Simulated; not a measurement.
# H4OSi···NH3: what the fields show

The calculation's input:

```
crystal:
  periodic: [false, false, false]
  atoms:
    - { symbol: Si, position_ang: [-0.10669, 0.076321, 0.107889] }
    - { symbol: O, position_ang: [-0.239228, 0.130789, 1.787876] }
    - { symbol: H, position_ang: [-1.102062, 0.457083, 2.102748] }
    - { symbol: H, position_ang: [1.315979, 0.315562, -0.290977] }
    - { symbol: H, position_ang: [-0.958321, 1.216055, -0.40511] }
    - { symbol: H, position_ang: [-0.631202, -1.177446, -0.538323] }
    - { symbol: "N", position_ang: [1.485709, -2.273455, 1.17681] }
    - { symbol: H, position_ang: [0.752248, -2.602797, 0.541006] }
    - { symbol: H, position_ang: [2.107457, -1.666583, 0.632618] }
    - { symbol: H, position_ang: [1.025109, -1.67703, 1.894763] }
basis:
  gaussian: { orbitals: def2-SVP }
hamiltonian:
  xc: pbe
  dispersion: d4
relax:
  f_tol: 0.03
  max_steps: 50
output:
  orbitals: {}
```

Launched as:

```sh
dft run input.yaml --threads 1 --pin off --max-ram 2048MiB --backend cpu --events-out ev --progress --plain --runs-dir out
```

The fields are those of the run's last geometry, not of the input's.

Theory: RKS PBE-D4/def2-SVP.

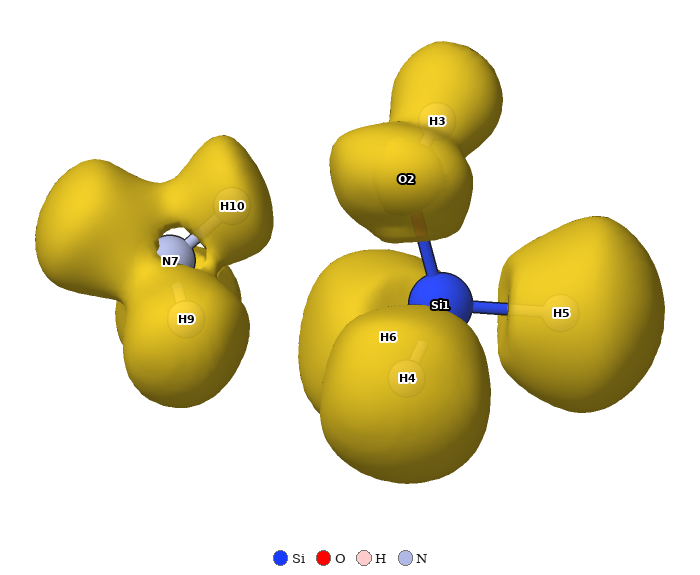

Figure 1. Isosurface of the electron localisation function at 0.75 (yellow), seen across its widest extent. Core shells and regions of very low density are left out.

Identify the bonds, lone pairs and shells in this picture.

The surface consists of three regions around hydrogen nuclei, one joined region spread over several atoms (H, N), in which their bonds and any lone pairs are merged and one joined region spread over several atoms (H, O), in which their bonds and any lone pairs are merged.


O2···H10 (2.20 Å): the ELF dips to about 0.05 between them (by its geometry a hydrogen bond between the two molecules, with no shared pair). Si–O (1.69 Å): the ELF peaks at about 0.90 between the atoms (a polar covalent bond).

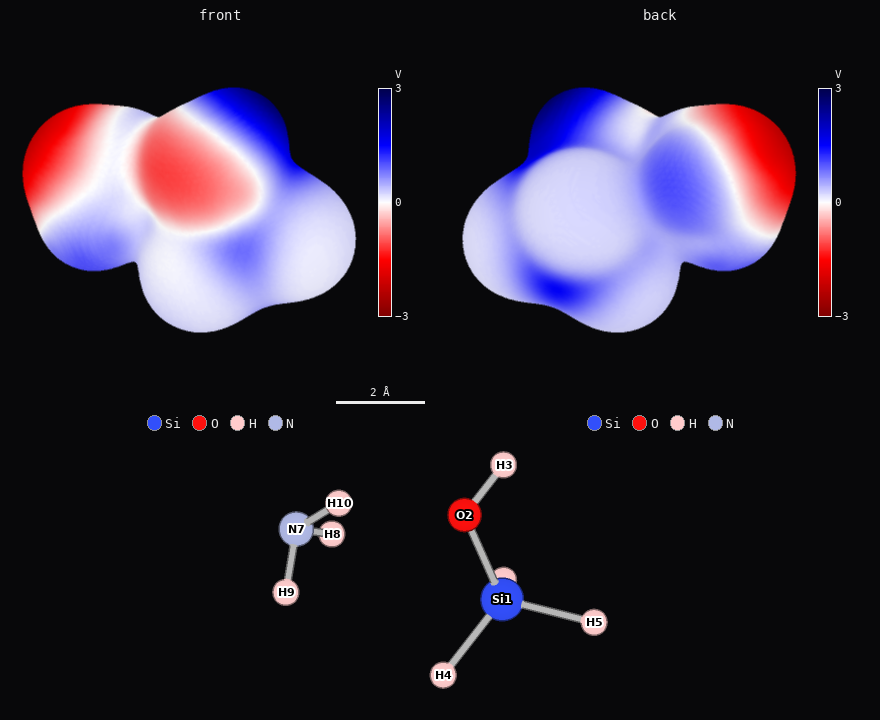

Figure 2. The electrostatic potential painted on the density surface at 0.002 e/bohr³, seen from the front and from behind; red is negative and blue positive. The bare structure is drawn below in the same view.

Which sites attract a positive test charge, and which a negative one?

A positive charge is drawn to the negative regions and a negative charge to the positive ones. The most negative region (about −2.2 V) lies over N7, the most positive (about +2.7 V) over H3. N7 is a likely acceptor of a hydrogen bond.

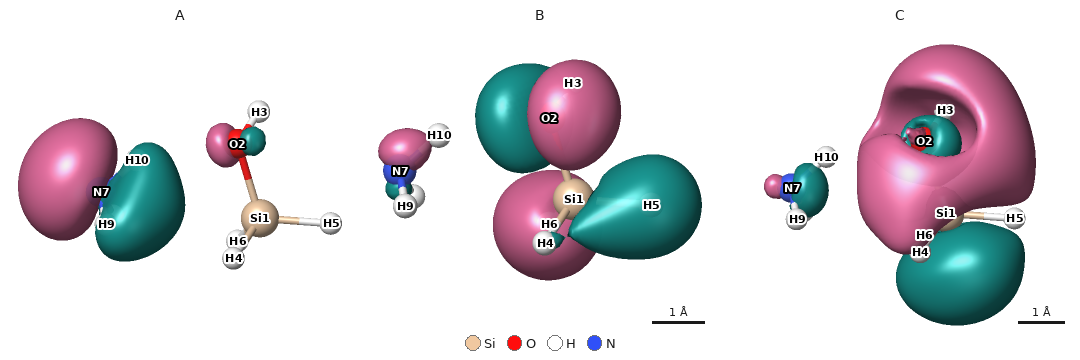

Figure 3. Three frontier orbitals at ±0.08 Å⁻³ᐟ² (teal and pink are the two phases), in no order.

Which picture is the HOMO−1, the HOMO and the LUMO?

B is the HOMO−1 (−7.21 eV). Its weight (Hirshfeld) is mainly on O2 (about 55 %), Si1 (about 15 %), H6 (about 15 %) and H5 (about 10 %). A is the HOMO (−5.40 eV). By Hirshfeld shares it lies mainly on N7 (about 80 %); largely a lone pair of N7. C is the LUMO (−0.62 eV). Its weight (Hirshfeld) is mainly on Si1 (about 45 %), O2 (about 15 %) and H3 (about 15 %).

What is the HOMO–LUMO gap?

4.78 eV between the orbital energies.

Timing: the PBE-D4/def2-SVP relaxation behind this (10 atoms in its input) took 35 s (wall time) on one thread of Arm Neoverse N1, with a peak memory of 0.12 GiB. The host was shared with other jobs. The program was a development build.
